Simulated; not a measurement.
**Run report: RuO₄ (charge +1), geometry relaxation**

- system: RuO₄, charge +1, multiplicity 2
- method: B3LYP/def2-SVP, UKS, core potentials def2-SVP

The geometry comes from this level: PBE0-D4/def2-TZVP. Figures and captions count atoms from 1; the log counts them from 0 in places.

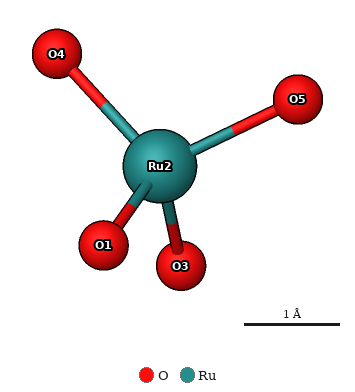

Fig. 1: The input geometry (ball-and-stick view, seen at a tilt; atoms are numbered from 1 in the order of the input). Sticks mark near contacts.

### Key numbers

| quantity | value |
| --- | --- |
| outcome | converged |
| total energy | −395.043542 hartree |
| basis functions | 87 |
| largest force | 0.002 eV/Å |
| ⟨S²⟩ | 0.982 |
| SCF solution under orbital rotations | stable |
| hardware | 1 thread of Arm Neoverse V2, 24 GiB of memory available, shared host |
| wall time | 66 s |
| peak memory | 0.25 GiB |

### Notes

⟨S²⟩ is 0.98 against 0.75 for a pure state: the solution is spin-contaminated.

### Input file
```yaml
crystal:
  periodic: [false, false, false]
  atoms:
    - symbol: O
      position_ang: [-0.839900, -0.286700, 1.406400]
    - symbol: Ru
      position_ang: [0.000000, 0.000000, 0.000000]
    - symbol: O
      position_ang: [1.399200, -0.898800, -0.003100]
    - symbol: O
      position_ang: [-0.938400, -0.430700, -1.303700]
    - symbol: O
      position_ang: [0.379100, 1.616200, -0.099600]
basis:
  gaussian:
    orbitals: def2-SVP
total_charge: 1
magnetization:
  spin_polarized: true
  initial_magnetization: 1
hamiltonian:
  xc: {name: B3LYP}
relax: {}
```

Launched with:
```bash
dft run run.yaml --threads 1 --pin off --max-ram 3480MiB --events-out events.jsonl --progress --plain --runs-dir runs
```

### The program's output
```
The last accepted step is kept in runs//last_step.txt (removed where the run ends without a failure and the disk answers)
Functional definition: B3LYP
  name "B3LYP"
  parameter a0 = 0.2
  parameter ax = 0.72
  parameter ac = 0.81
  exchange = (1 - a0 - ax)*slater_x + ax*b88_x + a0*exact_x
  correlation = (1 - ac)*vwn_rpa_c + ac*lyp_c
918 factors; integrals over basis functions are off by at most 1.6e-4 eV
mean field evaluation 1: about -10728.4540 eV, gradient 8.0e1 eV
mean field evaluation 2: about -10574.9665 eV, gradient 2.0e2 eV
mean field evaluation 4: about -10741.4582 eV, gradient 4.4e1 eV
mean field evaluation 8: about -10749.0277 eV, gradient 4.0e0 eV
mean field evaluation 16: about -10749.2328 eV, gradient 1.5e0 eV
mean field evaluation 32: about -10749.3270 eV, gradient 3.0e-4 eV
mean field evaluation 64: about -10749.1994 eV, gradient 8.1e-1 eV
mean field -10749.32702365 eV, -395.0304819636 hartree, gradient 3.4e-6 eV, S^2 0.877750; 6 other end points of the search recorded, 0 dependent functions left out
the calculation of the forces begins
reference -10749.32728035 eV, -395.0304913972 hartree; 24, 23 occupied and 63, 64 virtual orbitals, 918 factors
relax step   1: F+E_penalty+E_count = -10749.32702365 eV  Δ(F+E_penalty+E_count) = +0.000e0 eV  max|allowed force component| = 3.723e0 eV/Å  Δτ_max = 0.0000 Å  (441 SCF iters, accepted)
these checks for a lower state are left out or cut short: starts, cluster_reference, orbital_swaps, neighbouring_geometries, increment
918 factors; integrals over basis functions are off by at most 1.6e-4 eV
mean field -10749.61919794 eV, -395.0412191706 hartree, gradient 1.2e-5 eV, S^2 0.941096; 1 other end points of the search recorded, 0 dependent functions left out
the calculation of the forces begins
reference -10749.61945630 eV, -395.0412286654 hartree; 24, 23 occupied and 63, 64 virtual orbitals, 918 factors
relax step   2: F+E_penalty+E_count = -10749.61919794 eV  Δ(F+E_penalty+E_count) = -2.922e-1 eV  max|allowed force component| = 1.461e0 eV/Å  Δτ_max = 0.0383 Å  (87 SCF iters, accepted)
these checks for a lower state are left out or cut short: starts, cluster_reference, orbital_swaps, neighbouring_geometries, increment
918 factors; integrals over basis functions are off by at most 1.5e-4 eV
mean field evaluation 96: about -10749.6804 eV, gradient 5.3e-3 eV
mean field -10749.68042801 eV, -395.0434693343 hartree, gradient 3.0e-5 eV, S^2 0.985077; 0 other end points of the search recorded, 0 dependent functions left out
the calculation of the forces begins
reference -10749.68068688 eV, -395.0434788476 hartree; 24, 23 occupied and 63, 64 virtual orbitals, 918 factors
relax step   3: F+E_penalty+E_count = -10749.68042801 eV  Δ(F+E_penalty+E_count) = -6.123e-2 eV  max|allowed force component| = 1.406e-1 eV/Å  Δτ_max = 0.0505 Å  (57 SCF iters, accepted)
these checks for a lower state are left out or cut short: starts, cluster_reference, orbital_swaps, neighbouring_geometries, increment
918 factors; integrals over basis functions are off by at most 1.5e-4 eV
mean field -10749.68194721 eV, -395.0435251640 hartree, gradient 1.8e-5 eV, S^2 0.984315; 0 other end points of the search recorded, 0 dependent functions left out
the calculation of the forces begins
reference -10749.68220598 eV, -395.0435346735 hartree; 24, 23 occupied and 63, 64 virtual orbitals, 918 factors
relax step   4: F+E_penalty+E_count = -10749.68194721 eV  Δ(F+E_penalty+E_count) = -1.519e-3 eV  max|allowed force component| = 5.221e-2 eV/Å  Δτ_max = 0.0111 Å  (58 SCF iters, accepted)
these checks for a lower state are left out or cut short: starts, cluster_reference, orbital_swaps, neighbouring_geometries, increment
918 factors; integrals over basis functions are off by at most 1.5e-4 eV
mean field -10749.68215962 eV, -395.0435329697 hartree, gradient 1.4e-5 eV, S^2 0.982188; 0 other end points of the search recorded, 0 dependent functions left out
the calculation of the forces begins
reference -10749.68241828 eV, -395.0435424755 hartree; 24, 23 occupied and 63, 64 virtual orbitals, 918 factors
relax step   5: F+E_penalty+E_count = -10749.68215962 eV  Δ(F+E_penalty+E_count) = -2.124e-4 eV  max|allowed force component| = 1.502e-3 eV/Å  Δτ_max = 0.0044 Å  (51 SCF iters, accepted)
918 factors; integrals over basis functions are off by at most 1.5e-4 eV
mean field evaluation 128: about -10749.6820 eV, gradient 3.9e-2 eV
mean field evaluation 160: about -10749.6432 eV, gradient 1.0e0 eV
```

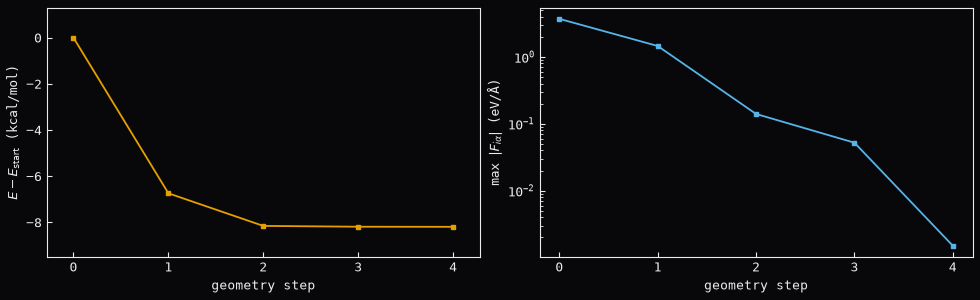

Fig. 2: Progress of the relaxation, step by step (the first geometry is step 0 here and step 1 in the log).

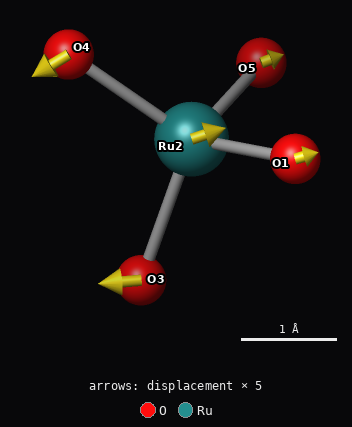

Fig. 3: The starting structure with the displacements as yellow arrows, magnified 5 times (ball-and-stick view, seen at a tilt). The two geometries are laid on each other by the best rigid fit. The energy falls by 8.19 kcal/mol in 4 geometry steps. The largest force component goes from 3.7 to 0.0015 eV/Å. The largest moves after the best rigid fit, 0.092 Å, are those of O3 and O4. Largest moves by element: O 0.092 Å, Ru 0.076 Å. Among the contacts that change: Ru2–O3 1.663 → 1.746 Å, O1–Ru2 1.663 → 1.653 Å. Among the angles that change: O3–Ru2–O4 109.5° → 99.7°. (Atoms are counted from 1 in the order of the input.)

```
mean field -10749.68215962 eV, -395.0435329697 hartree, gradient 1.4e-5 eV, S^2 0.982188; 7 other end points of the search recorded, 0 dependent functions left out
the calculation of the forces begins
reference -10749.68241828 eV, -395.0435424755 hartree; 24, 23 occupied and 63, 64 virtual orbitals, 918 factors
Total energy: -10749.68241828 eV, -395.0435424755 hartree
Atom 0 at    -0.854587    -0.255290     1.444103 Å, force    -0.000929    -0.001239     0.001228 eV/Å
Atom 1 at    -0.018327     0.052886     0.051988 Å, force    -0.000128     0.000126     0.000032 eV/Å
Atom 2 at     1.400934    -0.956556    -0.074682 Å, force     0.000204    -0.000243    -0.000141 eV/Å
Atom 3 at    -0.897347    -0.496304    -1.353401 Å, force     0.000020    -0.000147    -0.000169 eV/Å
Atom 4 at     0.369327     1.655263    -0.068008 Å, force     0.000832     0.001502    -0.000951 eV/Å
Dipole moment:     0.013397    -0.038666    -0.038011 e Å
```

### Trajectory as extended XYZ (Å, eV, eV/Å), 5 frames, from step=1 to step=5
```
5
Properties=species:S:1:pos:R:3:forces:R:3 step=1 energy=-10749.32702
O    -0.8399   -0.2867    1.4064    0.0796  -0.0586  -0.1642
Ru    0.0000    0.0000    0.0000   -1.2898   3.7234   3.6587
O     1.3992   -0.8988   -0.0031    2.9990  -2.2219  -0.3802
O    -0.9384   -0.4307   -1.3037   -1.7910  -1.2625  -3.0451
O     0.3791    1.6162   -0.0996    0.0022  -0.1804  -0.0692
5
Properties=species:S:1:pos:R:3:forces:R:3 step=2 energy=-10749.61920
O    -0.8484   -0.2810    1.4237    0.1457   0.0709  -0.2365
Ru   -0.0086    0.0249    0.0245   -0.5061   1.4615   1.4355
O     1.4197   -0.9259   -0.0208    0.8297  -0.7512  -0.2775
O    -0.9417   -0.4531   -1.3347   -0.3939  -0.5060  -0.9582
O     0.3791    1.6351   -0.0928   -0.0756  -0.2751   0.0367
5
Properties=species:S:1:pos:R:3:forces:R:3 step=3 energy=-10749.68043
O    -0.8543   -0.2639    1.4404   -0.0236   0.0444   0.0584
Ru   -0.0181    0.0521    0.0512    0.0484  -0.1406  -0.1380
O     1.4094   -0.9524   -0.0625   -0.1079   0.0378  -0.0396
O    -0.9102   -0.4879   -1.3532    0.0959  -0.0030   0.0739
O     0.3731    1.6521   -0.0760   -0.0129   0.0614   0.0452
5
Properties=species:S:1:pos:R:3:forces:R:3 step=4 energy=-10749.68195
O    -0.8549   -0.2582    1.4436    0.0063   0.0211  -0.0037
Ru   -0.0184    0.0530    0.0521    0.0171  -0.0497  -0.0489
O     1.4036   -0.9557   -0.0714   -0.0522   0.0267  -0.0085
O    -0.9011   -0.4941   -1.3537    0.0402   0.0083   0.0430
O     0.3708    1.6550   -0.0707   -0.0114  -0.0065   0.0181
5
Properties=species:S:1:pos:R:3:forces:R:3 step=5 energy=-10749.68216
O    -0.8546   -0.2553    1.4441   -0.0009  -0.0012   0.0012
Ru   -0.0183    0.0529    0.0520   -0.0001   0.0001   0.0000
O     1.4009   -0.9566   -0.0747    0.0002  -0.0002  -0.0001
O    -0.8973   -0.4963   -1.3534    0.0000  -0.0001  -0.0002
O     0.3693    1.6553   -0.0680    0.0008   0.0015  -0.0010
```

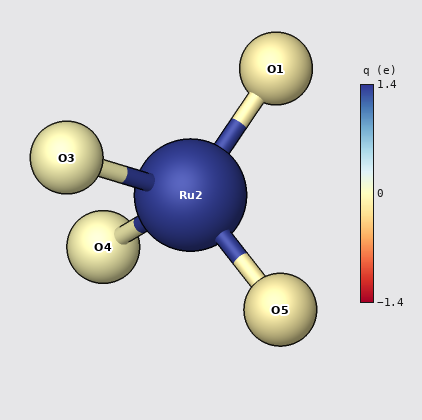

Fig. 4: Mulliken charges, as the colour of each atom (ball-and-stick view, seen at a tilt; atoms are numbered from 1 in the order of the input). By element: O −0.12 to −0.05 and Ru +1.35 e.
